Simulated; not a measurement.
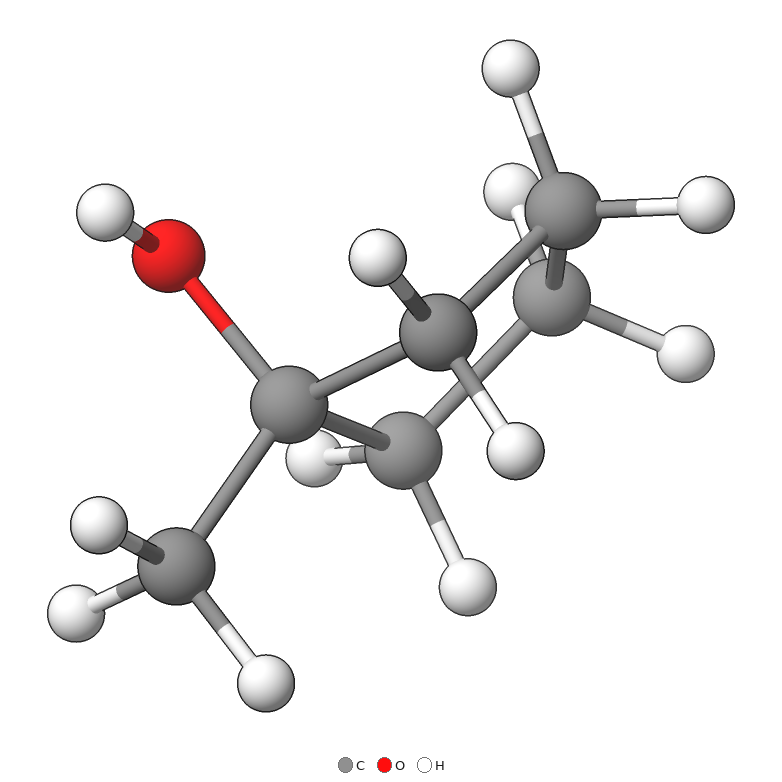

The structure as it stands in the input.

Input:

```yaml
crystal:
  periodic: [false, false, false]
  atoms:
    - {symbol: C, position_ang: [0.712578, -1.487365, -1.314893]}
    - {symbol: C, position_ang: [0.373911, -0.564197, -0.162652]}
    - {symbol: O, position_ang: [1.100834, -0.947049, 1.005036]}
    - {symbol: C, position_ang: [0.604169, 0.917918, -0.455579]}
    - {symbol: C, position_ang: [-0.140832, 1.642451, 0.665149]}
    - {symbol: C, position_ang: [-1.310131, 0.707231, 1.047456]}
    - {symbol: C, position_ang: [-1.094206, -0.583984, 0.245443]}
    - {symbol: H, position_ang: [0.140524, -1.229561, -2.209236]}
    - {symbol: H, position_ang: [0.494083, -2.523399, -1.047612]}
    - {symbol: H, position_ang: [1.775526, -1.419835, -1.567804]}
    - {symbol: H, position_ang: [2.038025, -0.839295, 0.819943]}
    - {symbol: H, position_ang: [1.668556, 1.168144, -0.505086]}
    - {symbol: H, position_ang: [0.170025, 1.158044, -1.431758]}
    - {symbol: H, position_ang: [0.520731, 1.781064, 1.521774]}
    - {symbol: H, position_ang: [-0.479971, 2.633597, 0.358173]}
    - {symbol: H, position_ang: [-2.279688, 1.155090, 0.820191]}
    - {symbol: H, position_ang: [-1.299673, 0.503159, 2.118865]}
    - {symbol: H, position_ang: [-1.328447, -1.488964, 0.808829]}
    - {symbol: H, position_ang: [-1.707914, -0.587251, -0.659642]}
basis:
  gaussian: {orbitals: "6-31G*"}
hamiltonian: {xc: {name: BLYP}, dispersion: d3bj}
md: {timestep: 2 fs, n_steps: 30, ensemble: nve, temperature: 500, initial_velocities: maxwell_boltzmann, seed: 472}
```

It was started with:

```sh
dft run in.yaml --threads 2 --pin off --events-out ev --progress --plain --max-ram 32768MiB --backend cpu
```

What the program printed (its end):

```
mean field -8459.61032654 eV, -310.8849453704 hartree, gradient 1.9e-5 eV, S^2 0.000000; 1 other end points of the search recorded, 0 dependent functions left out
the calculation of the forces begins
reference -8459.61063577 eV, -310.8849567344 hartree; 28, 28 occupied and 101, 101 virtual orbitals, 1665 factors
md step    30: t =    60.00 fs  T =   233.9 K  F+E_penalty+E_count = -8460.53049178 eV  E_kin = 0.514048 eV  conserved = -8460.01644385 eV  (51 SCF iters, 5 dispersion substeps)
Total energy: -8460.53080101 eV, -310.9187721833 hartree
Atom 0 at     0.701848    -1.496833    -1.316913 Å, force    -0.942481    -0.309443    -0.594794 eV/Å
Atom 1 at     0.406381    -0.532830    -0.200449 Å, force     0.025959    -0.177402     1.811413 eV/Å
Atom 2 at     1.065381    -1.143978     1.033038 Å, force    -0.618741     1.003849    -0.731232 eV/Å
Atom 3 at     0.709155     1.054983    -0.440451 Å, force    -1.319502    -2.541086    -0.029690 eV/Å
Atom 4 at    -0.286758     1.792284     0.521116 Å, force    -0.723668    -1.771286    -0.795898 eV/Å
Atom 5 at    -1.259529     0.640518     1.200386 Å, force     0.849801     1.244812    -1.251569 eV/Å
Atom 6 at    -1.062241    -0.589870     0.232387 Å, force    -0.865098     2.016252    -0.183903 eV/Å
Atom 7 at     0.271078    -1.085437    -2.242801 Å, force    -0.060296    -0.251897    -0.303289 eV/Å
Atom 8 at     0.246539    -2.504635    -1.104107 Å, force     0.279020     0.701349    -0.144139 eV/Å
Atom 9 at     1.755585    -1.638974    -1.476923 Å, force     0.966760    -0.078949    -0.124628 eV/Å
Atom 10 at     1.987773    -0.874590     0.931596 Å, force     0.831185     0.058323     0.126253 eV/Å
Atom 11 at     1.749355     1.264591    -0.298070 Å, force     1.008193     0.314087     0.295849 eV/Å
Atom 12 at     0.515290     1.104708    -1.537600 Å, force    -0.164817     0.766792     0.426034 eV/Å
Atom 13 at     0.201631     2.471681     1.177212 Å, force     0.708970     0.432139     1.198345 eV/Å
Atom 14 at    -0.938479     2.434884    -0.065809 Å, force    -0.380078     0.201818    -0.393688 eV/Å
Atom 15 at    -2.239055     1.166832     1.238997 Å, force    -0.051179    -0.884408    -0.047770 eV/Å
Atom 16 at    -0.988931     0.326811     2.207809 Å, force     0.376493     0.246019     0.306136 eV/Å
Atom 17 at    -1.271239    -1.517527     0.708575 Å, force    -0.128921    -1.126396     0.686053 eV/Å
Atom 18 at    -1.770109    -0.526347    -0.612956 Å, force     0.208401     0.155428    -0.249481 eV/Å
Dipole moment:     0.121522     0.194032    -0.227403 e Å
```

Self-consistency was reached.

The run behind this (19 atoms in its input) took 1.8 min of wall time on 2 threads of AMD EPYC 7R13. The host was shared, so the time is rough. The program was a development build.
